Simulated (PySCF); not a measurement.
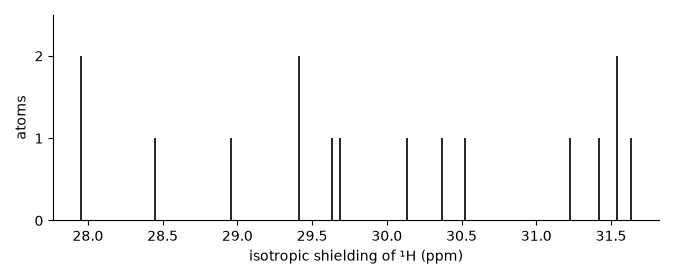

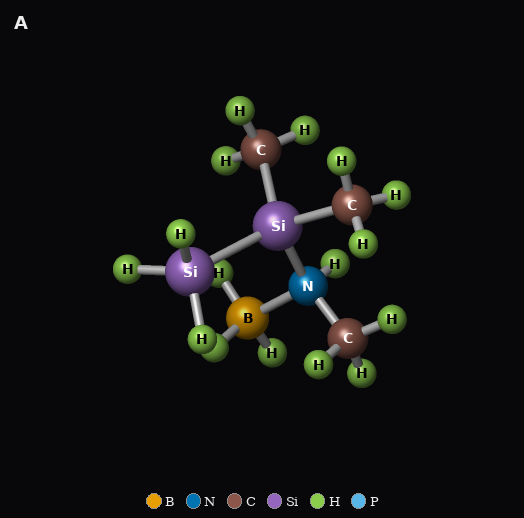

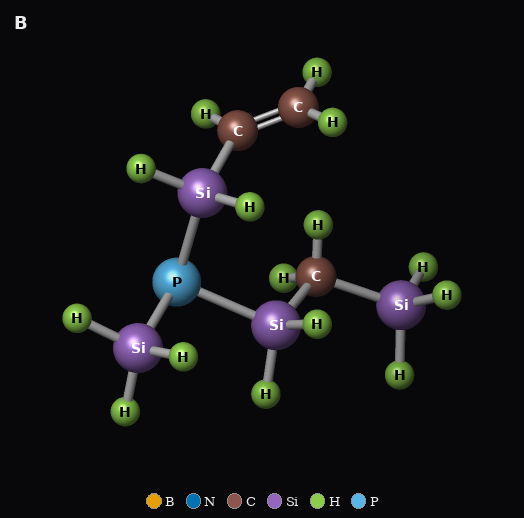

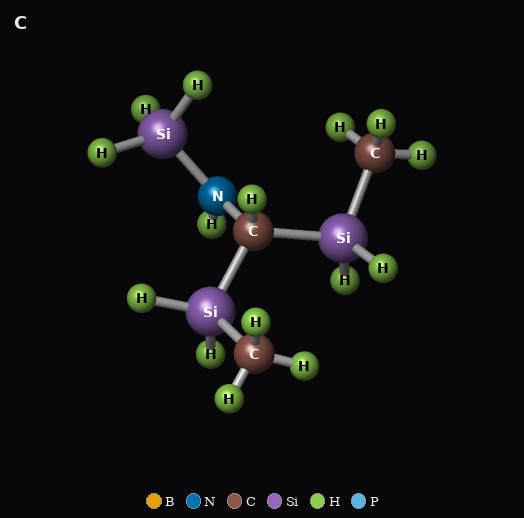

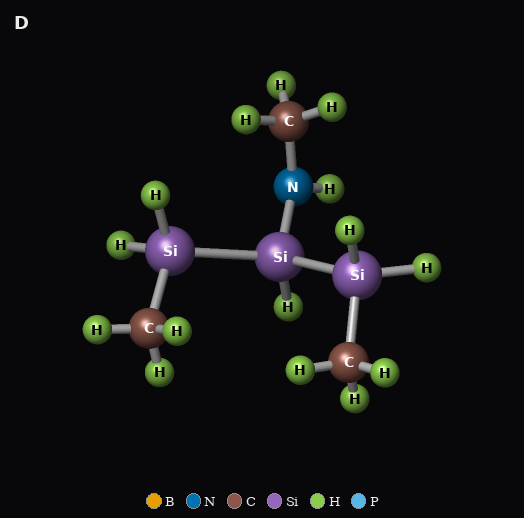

The sticks are computed shieldings of one of the molecules, for one fixed geometry (GFN2-xTB) with near-equal lines merged to their mean. Low shielding means a high chemical shift. Method: GIAO PBE0/pcSseg-1 NMR shielding, non-relativistic, gas phase (PySCF 2.14.0).

**Match the spectrum to a structure.**

A, `[BH3-][N@H+](C)[Si](C)(C)[SiH3]`. Its 16 H atoms give lines at 27.95 (2 atoms), 28.45, 28.96, 29.41 (2 atoms), 29.63, 29.68, 30.13, 30.37, 30.52, 31.23, 31.42, 31.54 (2 atoms), 31.63 ppm.

The geometry is semi-empirical. Around B, P, Si such bond lengths and angles can be off by a tenth of an ångström or more and by several degrees, and values that hang on the shape move with them.

Run times: 4 timed runs behind this (PBE0/pcSseg-1 NMR shielding; inputs of 22 to 23 atoms) took 48 to 72 s of wall time each, on one thread of Arm Neoverse N1 or Arm Neoverse V2. The hosts were shared with other jobs, which can slow a run.
